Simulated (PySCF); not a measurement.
# HF/STO-3G run of C7H8 (spiro[2.4]hepta-4,6-diene)

Aim: the energy change on altering one bond length of C7H8 (spiro[2.4]hepta-4,6-diene) at HF/STO-3G, from 2 runs. Input form: a Python script.

The calculation is run with PySCF 2.14.0.

2 further runs of the same task are left out: 2 set aside as unsound or not needed.

## 1. Starting point

C7H8 has 15 atoms, charge 0, and is taken as a singlet. As SMILES, `C1=CC2(C=C1)CC2`. The shape is that of a GFN2-xTB optimisation.

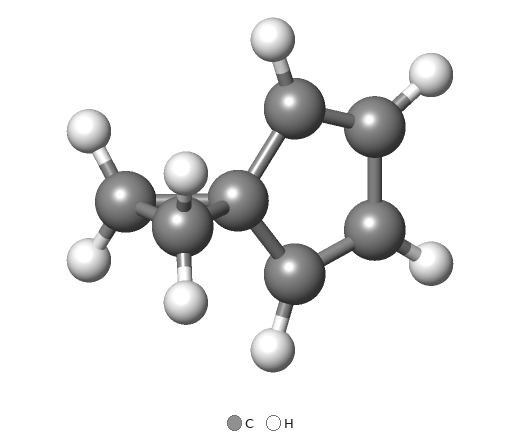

Viewed from a chosen angle; carbon grey, hydrogen white.

## 2. The energy at HF/STO-3G

The input, job.py:

```python
# C1=CC2(C=C1)CC2
from pyscf import gto, scf

system = gto.M(
    atom='''
C     -0.703640    -3.731926     0.258080
C     -0.835486    -1.628679     1.676149
C      0.034317     0.524097     0.150932
C      0.682701    -0.582149    -2.313554
C      0.240033    -3.081463    -2.221146
C      1.508209     2.710755     1.284541
C     -1.110176     3.144259     0.401850
H     -1.204549    -5.616965     0.827341
H     -1.456166    -1.459133     3.601667
H      1.390498     0.502006    -3.877321
H      0.525892    -4.424756    -3.718754
H      3.055838     3.448051     0.180204
H      1.871868     2.634486     3.289503
H     -2.591211     3.373293     1.784790
H     -1.408092     4.188124    -1.324244
''',
    basis='sto-3g',
    charge=0,
    verbose=4,
    max_memory=1860,
    unit='bohr',
)

mf = scf.RHF(system)
mf.conv_tol = 1e-10
mf.kernel()
if not mf.converged:
    mf = mf.newton().run(mf.mo_coeff, mf.mo_occ)

etot = mf.e_tot
print('E(%s) = %.9f' % ('HF', etot))
```

Launch:

```sh
$ OMP_NUM_THREADS=1 python job.py
```

What it wrote:

```text
PySCF version 2.14.0

[INPUT] num. atoms = 15
[INPUT] num. electrons = 50
[INPUT] charge = 0
[INPUT] spin (= nelec alpha-beta = 2S) = 0
[INPUT] symmetry False subgroup None
[INPUT] Mole.unit = bohr
[INPUT] Symbol           X                Y                Z      unit          X                Y                Z       unit  Magmom
[INPUT]  1 C     -0.372350252692  -1.974850192040   0.136570054594 AA   -0.703640000000  -3.731926000000   0.258080000000 Bohr   0.0
[INPUT]  2 C     -0.442120151243  -0.861859810704   0.886979852906 AA   -0.835486000000  -1.628679000000   1.676149000000 Bohr   0.0
[INPUT]  3 C      0.018159774347   0.277340188712   0.079869774799 AA    0.034317000000   0.524097000000   0.150932000000 Bohr   0.0
[INPUT]  4 C      0.361269811072  -0.308059984160  -1.224280053033 AA    0.682701000000  -0.582149000000  -2.313554000000 Bohr   0.0
[INPUT]  5 C      0.127019993469  -1.630639995893  -1.175379845326 AA    0.240033000000  -3.081463000000  -2.221146000000 Bohr   0.0
[INPUT]  6 C      0.798109832104   1.434469770387   0.679749823692 AA    1.508209000000   2.710755000000   1.284541000000 Bohr   0.0
[INPUT]  7 C     -0.587479839310   1.663870208030   0.212649862208 AA   -1.110176000000   3.144259000000   0.401850000000 Bohr   0.0
[INPUT]  8 H     -0.637419880236  -2.972369872535   0.437810002860 AA   -1.204549000000  -5.616965000000   0.827341000000 Bohr   0.0
[INPUT]  9 H     -0.770569862517  -0.772139931301   1.905920097723 AA   -1.456166000000  -1.459133000000   3.601667000000 Bohr   0.0
[INPUT] 10 H      0.735819853430   0.265650134945  -2.051789912622 AA    1.390498000000   0.502006000000  -3.877321000000 Bohr   0.0
[INPUT] 11 H      0.278290061805  -2.341480039082  -1.967879869818 AA    0.525892000000  -4.424756000000  -3.718754000000 Bohr   0.0
[INPUT] 12 H      1.617079829863   1.824630011290   0.095359850117 AA    3.055838000000   3.448051000000   0.180204000000 Bohr   0.0
[INPUT] 13 H      0.990549887450   1.394109953688   1.740730022853 AA    1.871868000000   2.634486000000   3.289503000000 Bohr   0.0
[INPUT] 14 H     -1.371209809885   1.785069781356   0.944470194278 AA   -2.591211000000   3.373293000000   1.784790000000 Bohr   0.0
[INPUT] 15 H     -0.745130197279   2.216259777307  -0.700759746498 AA   -1.408092000000   4.188124000000  -1.324244000000 Bohr   0.0

nuclear repulsion = 276.988422746559
number of shells = 29
number of NR pGTOs = 129
number of NR cGTOs = 43
basis = sto-3g
ecp = {}

******** <class 'pyscf.scf.hf.RHF'> ********
method = RHF
initial guess = minao
damping factor = 0
level_shift factor = 0
DIIS = <class 'pyscf.scf.diis.CDIIS'>
diis_start_cycle = 1
diis_space = 8
diis_damp = 0
SCF conv_tol = 1e-10
SCF conv_tol_grad = None
SCF max_cycles = 50
direct_scf = True
direct_scf_tol = 1e-13
Set gradient conv threshold to 1e-05
Initial guess from minao.
init E= -268.850404632241
  HOMO = -0.139388294264167  LUMO = 0.104688638717439  gap/eV = 6.64167
cycle= 1 E= -266.353297525698  delta_E=  2.5  |g|= 0.321  |ddm|= 5.11
  HOMO = -0.218697908167953  LUMO = 0.244210078289853  gap/eV = 12.59637
cycle= 2 E= -266.398537753832  delta_E= -0.0452  |g|= 0.0888  |ddm|= 0.605
  HOMO = -0.248211416390181  LUMO = 0.234836012280341  gap/eV = 13.14439
cycle= 3 E= -266.402053319583  delta_E= -0.00352  |g|= 0.0241  |ddm|= 0.186
  HOMO = -0.243116396612521  LUMO = 0.238193570044648  gap/eV = 13.09711
cycle= 4 E= -266.402333810446  delta_E= -0.00028  |g|= 0.00772  |ddm|= 0.0471
  HOMO = -0.242091745860485  LUMO = 0.239457768086092  gap/eV = 13.10363
cycle= 5 E= -266.40236221345  delta_E= -2.84e-05  |g|= 0.00244  |ddm|= 0.0123
  HOMO = -0.242379225219775  LUMO = 0.239799418947567  gap/eV = 13.12075
cycle= 6 E= -266.402368769516  delta_E= -6.56e-06  |g|= 0.00037  |ddm|= 0.0085
  HOMO = -0.242578718483718  LUMO = 0.239698152149098  gap/eV = 13.12342
cycle= 7 E= -266.402368915917  delta_E= -1.46e-07  |g|= 5.28e-05  |ddm|= 0.00133
  HOMO = -0.242574938928566  LUMO = 0.239711679609611  gap/eV = 13.12369
cycle= 8 E= -266.402368918182  delta_E= -2.27e-09  |g|= 8.38e-06  |ddm|= 0.000147
  HOMO = -0.242573408026335  LUMO = 0.239712683962499  gap/eV = 13.12367
cycle= 9 E= -266.402368918228  delta_E= -4.59e-11  |g|= 2.37e-06  |ddm|= 1.76e-05
  HOMO = -0.242573974704186  LUMO = 0.23971227128216  gap/eV = 13.12368
Extra cycle  E= -266.402368918231  delta_E= -2.73e-12  |g|= 8.22e-07  |ddm|= 4.41e-06
converged SCF energy = -266.402368918231
E(HF) = -266.402368918
```

Run time: 1.1 s. Hardware: 1 thread of Intel Xeon at 2.70GHz, shared host; peak memory 0.1 GiB.

## 3. The distorted shape at the same level

The input, run.py:

```python
from pyscf import gto, scf

mol = gto.Mole()
mol.atom = '''
C       -0.553871      -1.121856       1.087554
C       -0.623641      -0.008866       1.837964
C       -0.163361       1.130334       1.030854
C        0.179749       0.544934      -0.273296
C       -0.054501      -0.777646      -0.224396
C        0.616589       2.287464       1.630734
C       -0.769001       2.516864       1.163634
H       -0.818941      -2.119376       1.388794
H       -0.952091       0.080854       2.856904
H        0.554299       1.118644      -1.100806
H        0.278290      -2.341480      -1.967880
H        1.435559       2.677624       1.046344
H        0.809029       2.247104       2.691714
H       -1.552731       2.638064       1.895454
H       -0.926651       3.069254       0.250224
'''
mol.verbose = 3
mol.basis = 'sto-3g'
mol.max_memory = 1860
mol.build()

mf = scf.RHF(mol)
mf.conv_tol = 1e-10
mf.kernel()
if not mf.converged:
    mf = mf.newton().run(mf.mo_coeff, mf.mo_occ)

energy = mf.e_tot
print('E = %.10f Eh' % energy)
```

Launch:

```sh
$ OMP_NUM_THREADS=1 python run.py
```

What it wrote:

```text
converged SCF energy = -266.079473913248
E = -266.0794739132 Eh
```

Wall time 2.1 s (1 thread of Intel Xeon at 2.70GHz, shared host); peak memory 0.1 GiB.

## 4. Outcome

Level: HF/STO-3G.

```
                                                          quantity          value
                                         first shape: total energy  -266.40237 Eh
                                        first shape: dipole moment         0.80 D
                                          first shape: HOMO energy       -6.60 eV
                                          first shape: LUMO energy        6.52 eV
                                        first shape: HOMO–LUMO gap       13.12 eV
                                     distorted shape: total energy  -266.07947 Eh
                                    distorted shape: dipole moment         1.46 D
                                      distorted shape: HOMO energy       -6.49 eV
                                      distorted shape: LUMO energy        3.23 eV
                                    distorted shape: HOMO–LUMO gap        9.72 eV
energy change with the C5–H11 bond stretched from 1.075 to 2.366 Å       8.786 eV
```

**Reading.** One bond (distorted shape) is far stretched, which a spin-restricted single reference describes badly; a broken-symmetry solution may lie lower. With the C5–H11 bond stretched from 1.075 to 2.366 Å the energy rises by 8.79 eV (203 kcal/mol). The first shape isn't relaxed at this level, so the change isn't measured from a minimum. A restricted reference can't describe the breaking bond well at this length. The minimal basis adds a large error of its own. Mulliken charges (first shape) run from -0.13 on C6 to +0.08 on H12.
